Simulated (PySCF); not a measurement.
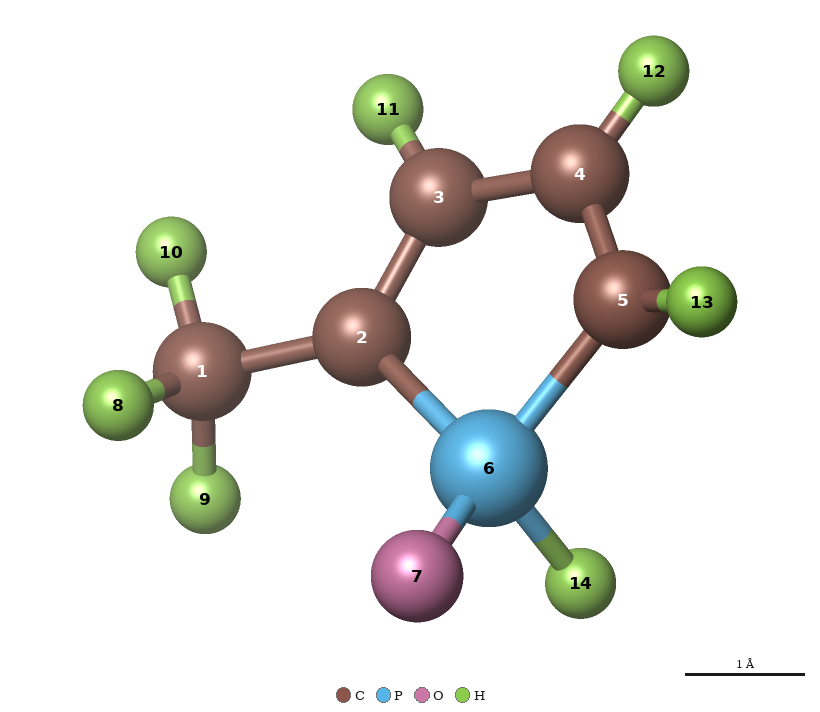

Numbered structure. Geometry: a distorted geometry made from a computed GFN2-xTB structure, not a minimum.

List the bonds and their lengths.

```tsv
bond	length (Å)	order
C1–C2	1.485	single
C1–H8	1.123	single
C1–H9	1.262	single
C1–H10	1.178	single
C2–C3	1.352	double
C2–P6	1.977	single
C3–C4	1.456	single
C3–H11	1.067	single
C4–C5	1.352	double
C4–H12	1.068	single
C5–P6	1.834	single
C5–H13	1.159	single
P6–O7	1.465	double
P6–H14	1.499	single
```

The PBE0/pcSseg-1 NMR shielding run behind this (14 atoms in its input) took 17 s on one thread of Arm Neoverse V2, with a peak memory of 0.78 GiB. The host was shared with other jobs, which can slow a run.
